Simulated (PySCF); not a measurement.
## Run report: C$_{9}$H$_{20}$S$_{2}$, single-point calculation

The run: single-point calculation of C$_{9}$H$_{20}$S$_{2}$. Method and program: OLYP/6-31G* single-point energy, gas phase (PySCF 2.14.0).

The geometry comes from this level: GFN1-xTB.

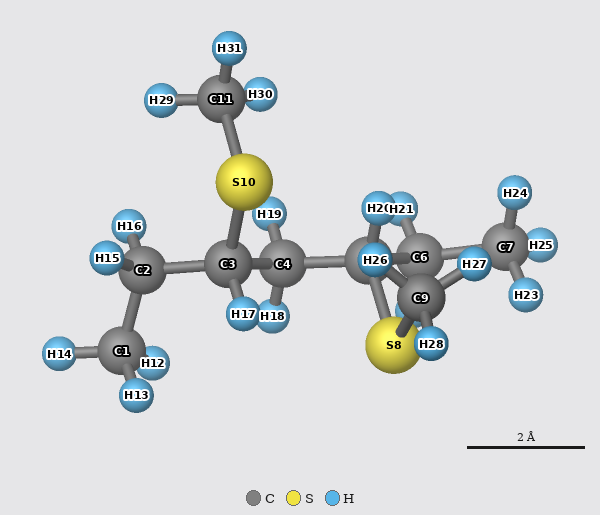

Fig. 1: The input geometry (ball-and-stick view, seen at a tilt; atoms are numbered from 1 in the order of the input). Bond lengths as drawn: C–C 1.53 Å, C–H 1.09 to 1.10 Å and C–S 1.81 to 1.83 Å.

## Input file
```
{"job": {"xc": "OLYP", "basis": "6-31G*", "kind": "sp"}, "charge": 0, "multiplicity": 1}
C      2.112604     2.780874    -0.821558
C      2.279057     1.612175     0.151173
C      0.948043     0.925356     0.480849
C      0.400717     0.122603    -0.703748
C     -0.957784    -0.523262    -0.406280
C     -1.427274    -1.351744    -1.607010
C     -2.714813    -2.117244    -1.308627
S     -2.193561     0.765516    -0.005041
C     -2.593645     0.301156     1.702041
S      1.065685    -0.049826     2.014458
C      2.262282    -1.342464     1.578677
H      1.761693     2.437073    -1.794883
H      1.395751     3.504038    -0.430213
H      3.070145     3.283693    -0.961131
H      2.711411     1.987174     1.083980
H      2.979766     0.884289    -0.270791
H      0.208896     1.692527     0.744477
H      0.292225     0.791842    -1.563058
H      1.113996    -0.659992    -0.984153
H     -0.853370    -1.178185     0.465940
H     -0.637052    -2.061897    -1.875444
H     -1.586783    -0.689943    -2.464350
H     -3.512529    -1.420037    -1.048264
H     -2.567928    -2.805437    -0.474670
H     -3.022795    -2.690209    -2.183529
H     -1.694587     0.249482     2.314777
H     -3.113706    -0.654896     1.740762
H     -3.247434     1.080954     2.086627
H      3.229312    -0.921343     1.308816
H      1.902253    -1.975523     0.769208
H      2.377399    -1.947262     2.475596
```

The first line tells a small driver script what to run in PySCF; the rest is the geometry in Å.

Run on 1 CPU thread, shared host.

Run as:
```bash
OMP_NUM_THREADS=1 python <driver script> task.json out
```

## What the program printed
```
coarse grid: 25424 points
cycle   1  E = -1151.1730051021  dE =  5.246e-01  |g| = 7.252e-01  |ddm| = 4.989e+00
cycle   2  E = -1151.0225945455  dE =  1.504e-01  |g| = 1.041e+00  |ddm| = 2.161e+00
cycle   3  E = -1151.3253020737  dE = -3.027e-01  |g| = 1.039e-01  |ddm| = 1.289e+00
cycle   4  E = -1151.3281871682  dE = -2.885e-03  |g| = 4.155e-02  |ddm| = 2.305e-01
cycle   5  E = -1151.3286396231  dE = -4.525e-04  |g| = 1.176e-02  |ddm| = 6.006e-02
cycle   6  E = -1151.3286710143  dE = -3.139e-05  |g| = 4.599e-03  |ddm| = 2.017e-02
cycle   7  E = -1151.3286770135  dE = -5.999e-06  |g| = 9.077e-04  |ddm| = 7.296e-03
final grid: 231808 points
cycle   8  E = -1151.1695280878  dE = -6.484e-05  |g| = 2.267e-02  |ddm| = 6.702e-02
cycle   9  E = -1151.1692759188  dE =  2.522e-04  |g| = 3.752e-02  |ddm| = 6.816e-02
cycle  10  E = -1151.1696665960  dE = -3.907e-04  |g| = 2.920e-03  |ddm| = 4.706e-02
cycle  11  E = -1151.1696689952  dE = -2.399e-06  |g| = 6.900e-04  |ddm| = 4.999e-03
cycle  12  E = -1151.1696691167  dE = -1.215e-07  |g| = 1.547e-04  |ddm| = 9.385e-04
cycle  13  E = -1151.1696691227  dE = -5.991e-09  |g| = 5.403e-05  |ddm| = 2.720e-04
cycle  14  E = -1151.1696691235  dE = -7.699e-10  |g| = 1.353e-05  |ddm| = 7.702e-05
```

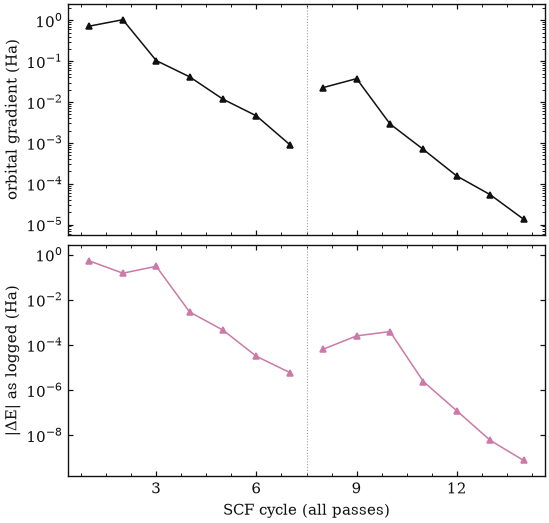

Fig. 2: Convergence of the self-consistent field: orbital gradient and size of the energy change against the SCF cycle. The dotted line marks the change from a coarse to the final integration grid. The first 7 cycles use a coarse grid, the final grid takes over at cycle 8, and the field converges after 14 cycles in all.

```
converged SCF energy = -1151.1696691235
```

## Summary

- outcome: converged
- total energy: −1151.169669 hartree
- HOMO: −4.58 eV
- LUMO: 0.45 eV
- dipole moment: 1.99 D
- wall time: 62 s
- peak memory: 0.81 GiB

Hardware: one thread of Arm Neoverse V1. The machine was shared with other jobs.
